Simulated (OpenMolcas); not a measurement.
**A workflow on BeH2 (SMILES [H][Be][H])**

Aim: a series of 9 runs (HF/pcseg-0, CASSCF(4,6)/pcseg-0, CASPT2(4,6)/pcseg-0, CASPT2[IPEA 0](4,6)/pcseg-0, SC-NEVPT2(4,6)/pcseg-0, PC-NEVPT2(4,6)/pcseg-0, MC-PDFT[tPBE](4,6)/pcseg-0, MRCI(4,6)/pcseg-0, and more) of BeH2. 

The results are computed with OpenMolcas 26.06.

1 further run of the same task is left out (set aside as unsound or not needed).

## 1. The molecule

BeH2 has 3 atoms, charge 0, and is taken as a singlet. As SMILES, `[H][Be][H]`. The Be1–H2 distance was set to 1.599 Å, away from the relaxed value.

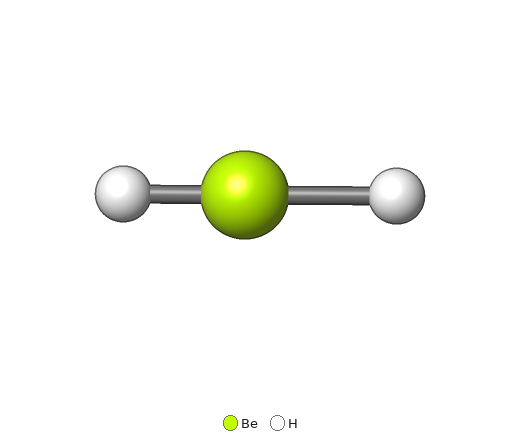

The structure, seen from a chosen angle (beryllium green, hydrogen white).

## 2. The energy at HF/pcseg-0 (run 1)

step1.inp

```
&GATEWAY
 BasLib
 $CurrDir
 BasisSet
 Be.pcseg-0....
 Be1 0.003495 0.005092 -0.319790 angstrom
 End of Basis
 BasisSet
 H.pcseg-0....
 H2 -0.018180 -0.022770 1.279120 angstrom
 H3 0.023365 0.028822 -1.598860 angstrom
 End of Basis

&SEWARD

&SCF
 PrOrbitals
 1 1
```

The basis set pcseg-0 is read from a file made from the Basis Set Exchange's data (not shown).

Command:

```console
$ export MOLCAS_MEM=1860
$ pymolcas step1.inp > step1.log
```

Standard output:

```text
--- Start Module: gateway ---
[...]
--- Stop Module: gateway /rc=_RC_ALL_IS_WELL_ ---
--- Start Module: seward ---
[...]
      Basis functions           10
--- Stop Module: seward /rc=_RC_ALL_IS_WELL_ ---
--- Start Module: scf ---
[...]
       Convergence after   7 Iterations
[...]
::    Total SCF energy                                -15.6977559686
[...]
      Total spin, S                                     0.0000000000
[...]
      Total electronic charge=    6.000000
      Total            charge=   -0.000000
[...]
      Dipole Moment (debye):
      Origin of the operator (angstrom)=    0.0033    0.0047   -0.2906
                   X=  4.3286E-03               Y=  8.4622E-03               Z= -6.1793E-01           Total=  6.1800E-01
      Quadrupole Moment (debye*angstrom):
[...]
--- Stop Module: scf /rc=_RC_ALL_IS_WELL_ ---
[...]
```

Run time: 1.3 s. Hardware: 1 thread of Arm Neoverse V2, shared host; peak memory 0.37 GiB.

## 3. A single-point energy at CASSCF(4,6)/pcseg-0 (run 2)

step2.inp

```
&GATEWAY
 BASLIB=$CurrDir
 BASISSET
 Be.pcseg-0....
 Be1 0.003495 0.005092 -0.319790 angstrom
 End of Basis
 BASISSET
 H.pcseg-0....
 H2 -0.018180 -0.022770 1.279120 angstrom
 H3 0.023365 0.028822 -1.598860 angstrom
 End of Basis

&SEWARD

&RASSCF
 FILEORB=$CurrDir/step1.ScfOrb
 SPIN=1
 NACTEL=4 0 0
 INACTIVE=1
 RAS2=6
 ORBLISTING=Nothing
```

The basis set pcseg-0 is read from a file made from the Basis Set Exchange's data (not shown).

Command:

```console
$ export MOLCAS_MEM=1860
$ pymolcas step2.inp > step2.log
```

Standard output:

```text
--- Start Module: gateway ---
[...]
--- Stop Module: gateway /rc=_RC_ALL_IS_WELL_ ---
--- Start Module: seward ---
[...]
      Basis functions           10
--- Stop Module: seward /rc=_RC_ALL_IS_WELL_ ---
--- Start Module: rasscf ---
[...]
      Number of active orbitals                  6
[...]
      Spin quantum number                      0.0
[...]
      Active orbitals                            6
[...]
      Number of CSFs                           105
[...]
      Number of root(s) required                 1
[...]
      Convergence after 16 iterations
[...]
      printout of CI-coefficients larger than  0.05 for root  1
      energy=     -15.731985
      conf/sym  111111     Coeff  Weight
             1  220000  -0.98467 0.96957
            33  200020   0.11301 0.01277
            47  0200ud  -0.05988 0.00359
            48  020002   0.05935 0.00352
      Natural orbitals and occupation numbers for root  1
      sym 1:   1.976378   1.962123   0.006164   0.006164   0.035911   0.013262
      ************************************************************************************************************************
      *                                                    Final results                                                     *
[...]
::    RASSCF root number  1 Total energy:    -15.73198465
[...]
      Total electronic charge=    6.000000
      Total            charge=   -0.000000
[...]
      Dipole Moment (debye):
      Origin of the operator (angstrom)=    0.0033    0.0047   -0.2906
                   X=  3.4371E-03               Y=  6.7404E-03               Z= -4.9284E-01           Total=  4.9289E-01
      Quadrupole Moment (debye*angstrom):
[...]
--- Stop Module: rasscf /rc=_RC_ALL_IS_WELL_ ---
[...]
```

Run time: 1.7 s. Hardware: 1 thread of Arm Neoverse V2, shared host; peak memory 0.37 GiB.

Runs 3 to 7 aren't shown in full; the table further down has their settings and results.

## 4. The energy at MRCI(4,6)/pcseg-0 (run 8)

step8.input

```
&GATEWAY
BasLib=$CurrDir
BasisSet
Be.pcseg-0....
Be1 0.003495 0.005092 -0.319790 angstrom
End of Basis
BasisSet
H.pcseg-0....
H2 -0.018180 -0.022770 1.279120 angstrom
H3 0.023365 0.028822 -1.598860 angstrom
End of Basis
&SEWARD
&RASSCF
FileOrb=$CurrDir/step2.RasOrb
Spin=1
Nactel=4 0 0
Inactive=1
Ras2=6
OrbListing=Nothing
&MOTRA
LumOrb
Frozen=0
&GUGA
Electrons=6
Spin=1
Inactive=1
Active=6
CIAll=1
&MRCI
SDCI
```

The basis set pcseg-0 is read from a file made from the Basis Set Exchange's data (not shown).

Command:

```console
$ export MOLCAS_MEM=1860
$ pymolcas step8.input > step8.log
```

Standard output:

```text
--- Start Module: gateway ---
[...]
--- Stop Module: gateway /rc=_RC_ALL_IS_WELL_ ---
[...]
      Basis functions           10
[...]
      Number of active orbitals                  6
[...]
      Spin quantum number                      0.0
[...]
      Active orbitals                            6
[...]
      Number of CSFs                           105
[...]
      Number of root(s) required                 1
[...]
      Convergence after  4 iterations
[...]
      printout of CI-coefficients larger than  0.05 for root  1
      energy=     -15.731985
      conf/sym  111111     Coeff  Weight
             1  220000  -0.98467 0.96957
            33  200020   0.11301 0.01277
            47  0200ud  -0.05988 0.00359
            48  020002   0.05935 0.00352
      Natural orbitals and occupation numbers for root  1
      sym 1:   1.976378   1.962123   0.006164   0.006164   0.035910   0.013262
      ************************************************************************************************************************
      *                                                    Final results                                                     *
[...]
::    RASSCF root number  1 Total energy:    -15.73198465
[...]
      Dipole Moment (debye):
      Origin of the operator (angstrom)=    0.0033    0.0047   -0.2906
                   X=  3.4369E-03               Y=  6.7403E-03               Z= -4.9283E-01           Total=  4.9289E-01
      Quadrupole Moment (debye*angstrom):
[...]
      *** WARNING: Default frozen orbitals is overwritten by user input.
      *** Default values:   1
[...]
--- Start Module: guga ---
[...]
--- Stop Module: guga /rc=_RC_ALL_IS_WELL_ ---
--- Start Module: mrci ---
[...]
       (But an ACPF correction will be computed)
       USE THE DEFAULT ACPF G-VALUE GFAC=  0.33333333333333331
[...]
                      CI ENERGY:   -15.73923009
[...]
                ACPF CORRECTION:    -0.00002451
[...]
      Total electronic charge=    6.000000
      Total            charge=    0.000000
[...]
     ACPF CORRECTION:     -0.00002451
[...]
  CI State   1     Total energy:    -15.73923009     QDav:     -0.00003683     QACPF:     -0.00002451
[...]
--- Stop Module: mrci /rc=_RC_ALL_IS_WELL_ ---
[...]
```

Run time: 1.7 s. Hardware: 1 thread of Arm Neoverse V2, shared host; peak memory 0.37 GiB.

## 5. A single-point energy at MRACPF(4,6)/pcseg-0 (run 9)

step9.inp

```
>>> EXPORT MOLCAS_PRINT=2

&GATEWAY
 BasLib = $CurrDir
 BasisSet
 Be.pcseg-0....
 Be1 0.003495 0.005092 -0.319790 angstrom
 End of Basis
 BasisSet
 H.pcseg-0....
 H2 -0.018180 -0.022770 1.279120 angstrom
 H3 0.023365 0.028822 -1.598860 angstrom
 End of Basis

&SEWARD

&RASSCF
 FileOrb = $CurrDir/step2.RasOrb
 Spin = 1
 Nactel = 4 0 0
 Inactive = 1
 Ras2 = 6
 OrbListing = Nothing

&MOTRA
 LumOrb
 Frozen = 0

&GUGA
 Electrons = 6
 Spin = 1
 Inactive = 1
 Active = 6
 CIAll = 1

&MRCI
 ACPF
```

The basis set pcseg-0 is read from a file made from the Basis Set Exchange's data (not shown).

Command:

```console
$ export MOLCAS_MEM=1860
$ pymolcas step9.inp > step9.log
```

Standard output:

```text
--- Start Module: gateway ---
[...]
--- Stop Module: gateway /rc=_RC_ALL_IS_WELL_ ---
[...]
      Basis functions           10
[...]
      Number of active orbitals                  6
[...]
      Spin quantum number                      0.0
[...]
      Active orbitals                            6
[...]
      Number of CSFs                           105
[...]
      Number of root(s) required                 1
[...]
      Convergence after  4 iterations
[...]
      printout of CI-coefficients larger than  0.05 for root  1
      energy=     -15.731985
      conf/sym  111111     Coeff  Weight
             1  220000  -0.98467 0.96957
            33  200020   0.11301 0.01277
            47  0200ud  -0.05988 0.00359
            48  020002   0.05935 0.00352
      Natural orbitals and occupation numbers for root  1
      sym 1:   1.976378   1.962123   0.006164   0.006164   0.035910   0.013262
      ************************************************************************************************************************
      *                                                    Final results                                                     *
[...]
::    RASSCF root number  1 Total energy:    -15.73198465
[...]
      Dipole Moment (debye):
      Origin of the operator (angstrom)=    0.0033    0.0047   -0.2906
                   X=  3.4369E-03               Y=  6.7403E-03               Z= -4.9283E-01           Total=  4.9289E-01
      Quadrupole Moment (debye*angstrom):
[...]
      *** WARNING: Default frozen orbitals is overwritten by user input.
      *** Default values:   1
[...]
--- Start Module: guga ---
[...]
--- Stop Module: guga /rc=_RC_ALL_IS_WELL_ ---
--- Start Module: mrci ---
[...]
       USE THE DEFAULT ACPF G-VALUE GFAC=  0.33333333333333331
[...]
    MR ACPF CALCULATION.
[...]
            REFERENCE CI ENERGY:   -15.73198465
[...]
        ACPF CORRELATION ENERGY:    -0.00727005
                    ACPF ENERGY:   -15.73925470
[...]
      Total electronic charge=    6.000000
      Total            charge=    0.000000
[...]
  ACPF State   1     Total energy:    -15.73925470
[...]
--- Stop Module: mrci /rc=_RC_ALL_IS_WELL_ ---
[...]
```

Run time: 1.8 s. Hardware: 1 thread of Arm Neoverse V2, shared host; peak memory 0.37 GiB.

## 6. Overview of the runs

| run | level | active rule | inactive | energy (Eh) | dipole moment (D) of the reference | wall time |
| --- | --- | --- | --- | --- | --- | --- |
| 1 | HF/pcseg-0 | – | – | -15.697756 | 0.62 | 1.3 s |
| 2 | CASSCF(4,6)/pcseg-0 | full valence | 1 | -15.731985 | 0.49 | 1.7 s |
| 3 | CASPT2(4,6)/pcseg-0 | full valence | 1 | -15.737402 | 0.49 | 1.7 s |
| 4 | CASPT2[IPEA 0](4,6)/pcseg-0 | full valence | 1 | -15.737473 | 0.49 | 1.5 s |
| 5 | SC-NEVPT2(4,6)/pcseg-0 | full valence | 1 | -15.736378 | 0.49 | 1.6 s |
| 6 | PC-NEVPT2(4,6)/pcseg-0 | full valence | 1 | -15.736403 | 0.49 | 1.6 s |
| 7 | MC-PDFT[tPBE](4,6)/pcseg-0 | full valence | 1 | -15.801347 | 0.49 | 1.7 s |
| 8 | MRCI(4,6)/pcseg-0 | full valence | 1 | -15.739230 | 0.49 | 1.7 s |
| 9 | MRACPF(4,6)/pcseg-0 | full valence | 1 | -15.739255 | 0.49 | 1.8 s |

## 7. Results

| quantity | value |
| --- | --- |
| run 9, MRACPF(4,6)/pcseg-0: total energy | -15.73925 Eh |
| run 9, MRACPF(4,6)/pcseg-0: dipole moment (CASSCF density) | 0.49 D |

Below the HF energy at the same shape and in the same basis (pcseg-0): CASSCF(4,6) -34.2 mEh; CASPT2(4,6) -39.6 mEh; CASPT2[IPEA 0](4,6) -39.7 mEh; SC-NEVPT2(4,6) -38.6 mEh; PC-NEVPT2(4,6) -38.6 mEh; MRCI(4,6) -41.5 mEh. Active-space methods hold only the correlation inside their space unless a perturbation or CI step follows. All runs together took 15 s, the longest 1.8 s.
